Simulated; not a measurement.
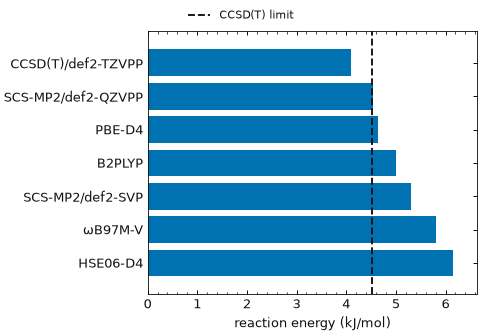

Electronic reaction energy of HfHSF₃ ([F][Hf]([F])([F])[SH]) + MgBrF ([F][Mg][Br]) → HfBrF₃ ([F][Hf]([F])([F])[Br]) + MgHSF ([F][Mg][SH]) (SMILES in brackets) at several levels (functionals in def2-TZVPP unless a basis is named), isolated molecules at PBE0-D4 triple-zeta geometries, minima by their frequencies, no zero-point or thermal terms. The line is frozen-core CCSD(T) at the basis limit (MP2 extrapolated from triple and quadruple zeta, plus CCSD(T) less MP2 in a smaller set). B2PLYP holds a correlation term that converges slowly with the basis, so part of the distance to the limit is basis error. No dispersion term is added to B2PLYP. The distance of CCSD(T)/def2-TZVPP, SCS-MP2/def2-QZVPP and SCS-MP2/def2-SVP to the limit includes basis error. Core potentials past Kr.

Which level comes closest to the line (CCSD(T) limit), and which misses most?

Closest SCS-MP2/def2-QZVPP (4.5 kJ/mol), against 4.5 kJ/mol; farthest HSE06-D4 (6.1 kJ/mol).

Give the values.

```tsv
level	kJ/mol	less CCSD(T) limit
CCSD(T)/def2-TZVPP	4.1	−0.4
SCS-MP2/def2-QZVPP	4.5	0.0
PBE-D4	4.6	0.1
B2PLYP	5.0	0.5
SCS-MP2/def2-SVP	5.3	0.8
ωB97M-V	5.8	1.3
HSE06-D4	6.1	1.6
CCSD(T) limit	4.5	0.0
```

Known limits of this run: no scalar relativity up to krypton; outer-core shells are correlated without core-valence functions, which makes the correlated values less sure; spin-orbit coupling is left out, and with Hf it can shift these values.
